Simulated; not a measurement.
# H2N2Se: the cost of one run

The runs use an electronic-structure code, Gaussian basis; PBE0-D4 structure, single points in def2-TZVPPD.

Levels: PBE-D4, revPBE-D4, BLYP-D4, r2SCAN-D4, B97M-V, PBE0-D4, B3LYP-D4, HSE06-D4, wB97X-V, wB97M-V, B2PLYP, Hartree-Fock, MP2, CCSD, CCSD(T). The reference is CCSD(T) extrapolated to the basis limit. For elements past Ar these valence bases correlate outer-core shells poorly and lack relativity, so that limit is rough.

Cores are frozen in the correlated methods. Filled d shells of the heavier atoms are correlated. B3LYP uses VWN-RPA correlation. B2PLYP carries no dispersion term here.

176 further runs of the same task are left out: 176 set aside as unsound or not needed.

**1. The starting structure**

The pair, from a GFN2-xTB docking trial: 5 atoms, charge 0, spin multiplicity 1.

Atoms are counted from 1 here; the program's logs count them from 0.

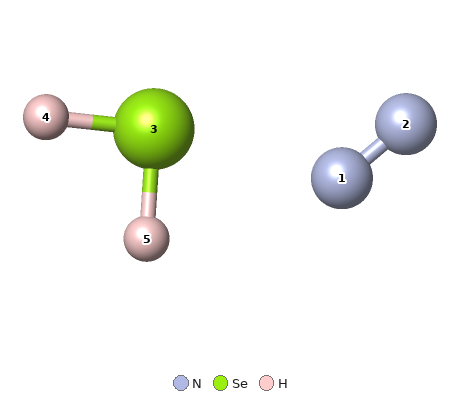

The starting geometry (nitrogen light blue, selenium green, hydrogen pink); atoms are numbered from 1 in the order of the file.

As a file:

```mol
H2N2Se
  3D, bonds by distance, orders not assigned

  5  3  0  0  0  0  0  0  0  0999 V2000
   -0.0618   -0.3614   -1.5964 N   0  0
    0.5104    0.0425   -2.4419 N   0  0
    0.1639    0.3836    0.8288 Se  0  0
    0.2311    0.5671    2.2534 H   0  0
   -0.8436   -0.6319    0.9561 H   0  0
  1  2  8  0
  3  4  8  0
  3  5  8  0
M  END
```

Atoms 1 to 2 are fragment A (N₂), the rest fragment B (H₂Se).

**2. A first relaxation in a small basis**

pre/in.yaml

```yaml
crystal:
  periodic: [false, false, false]
  atoms:
    - {symbol: N, position_ang: [-0.061800, -0.361400, -1.596400]}
    - {symbol: N, position_ang: [0.510400, 0.042500, -2.441900]}
    - {symbol: Se, position_ang: [0.163900, 0.383600, 0.828800]}
    - {symbol: H, position_ang: [0.231100, 0.567100, 2.253400]}
    - {symbol: H, position_ang: [-0.843600, -0.631900, 0.956100]}
basis:
  gaussian: {orbitals: def2-SVP}
hamiltonian: {xc: pbe, dispersion: d4}
relax: {f_tol: 0.03, max_steps: 250}
```

Run with:

```sh
$ dft run in.yaml --threads 2 --pin off --events-out ev --progress --plain --max-ram 5222MiB
```

**Question.** How long does this run take on 2 threads of Intel Xeon Platinum 8488C, shared host?

About 7 s.
